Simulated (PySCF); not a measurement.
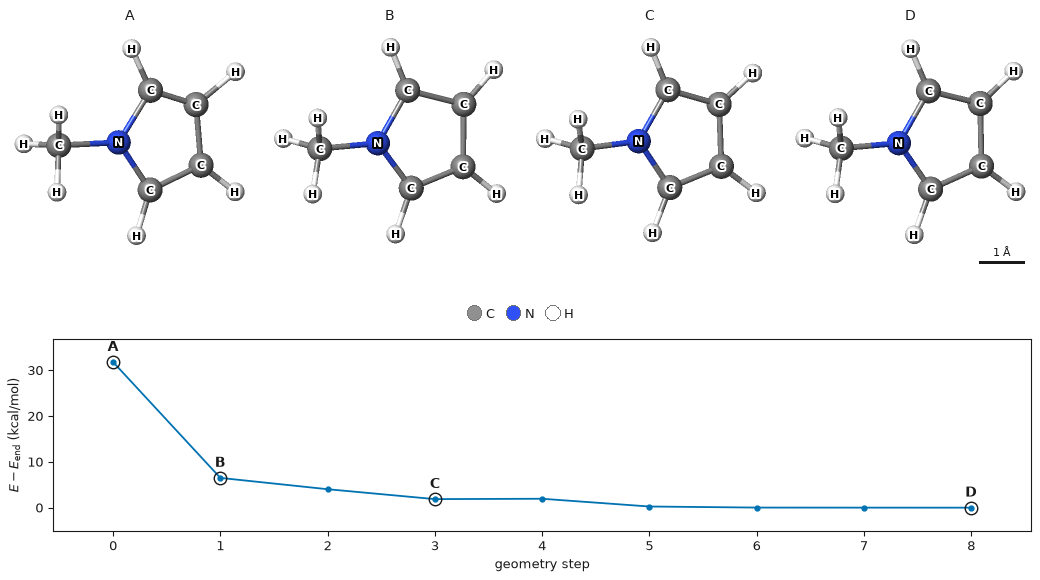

Frames of a relaxation of C5H7N, marked on the history of the run. A ball-and-stick model, seen at a tilt.

The start comes from MMFF94s. Its atoms were then displaced at random by about 0.03 Å.

Method: PBE0-D3(BJ)/def2-SVP geometry optimisation, gas phase in PySCF 2.14.0, density-fitted response routines. 

> What happens along the run?

Over 8 geometry steps the energy falls by 31.8 kcal/mol. The atom that moves furthest after the best rigid fit is an H atom (0.14 Å). Largest moves by element: H 0.14 Å, C 0.11 Å, N 0.05 Å. Among the contacts that change: C–C 1.230 → 1.380 Å, C–H 1.192 → 1.089 Å, C–N 1.525 → 1.439 Å, C–H 1.035 → 1.099 Å. Among the angles between lasting bonds that change: H–C–H 121.1° → 108.5°, C–C–C 114.7° → 107.1°, C–C–H 119.6° → 127.1°. From step 0 to 1: a C atom moves most (0.18 Å), energy −25.3 kcal/mol. From step 1 to 3: an H atom moves most (0.14 Å), energy −4.63 kcal/mol. From step 3 to 8: an H atom moves most (0.09 Å), energy −1.87 kcal/mol.

```csv
step,"E − E(0), kcal/mol"
0,0.00
1,-25.29
2,-27.76
3,-29.93
4,-29.85
5,-31.54
6,-31.77
7,-31.79
8,-31.79
```

Run time: the PBE0-D3(BJ)/def2-SVP geometry optimisation behind this (13 atoms in its input) took 34 s of wall time on one thread of Arm Neoverse V2, with a peak memory of 0.51 GiB. The host was shared with other jobs.
